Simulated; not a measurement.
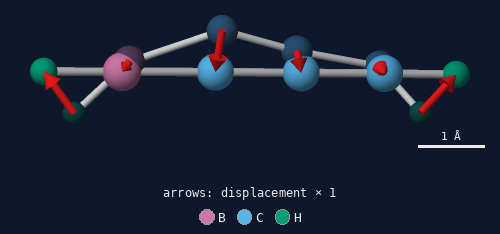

A relaxation of C3H2B (charge +1). The starting structure is drawn faded, the final one solid; red arrows show the displacements, at their true length. The two geometries are superimposed by the best rigid fit.

Style: ball-and-stick. Shown face on.



Level of theory: RKS PBE-D4/def2-SVP. (force threshold 0.03 eV/Å; at most 250 steps)

What happened in the run?

The energy falls by 26.3 kcal/mol in 7 geometry steps. The largest force component goes from 4.8 to 0.023 eV/Å. An H atom moves most after the best rigid fit: 0.84 Å. By element the largest moves are H 0.84 Å, C 0.69 Å, B 0.20 Å. Among the contacts that change: B–C 1.501 → 1.422 Å, C–C 1.331 → 1.268 Å, C–C 1.257 → 1.308 Å, B–H 1.150 → 1.191 Å. Among the angles between lasting bonds that change: C–C–H 120.5° → 179.6°, B–C–C 136.0° → 179.8°, C–B–H 152.0° → 180.0°.

The run behind this (6 atoms in its input) needed 31 s of wall time on 2 threads of Arm Neoverse V1. Command: `dft run in.yaml --threads 2 --pin off --events-out ev --progress --plain --max-ram 4352MiB`. The host was shared with other jobs. The program was a development build.
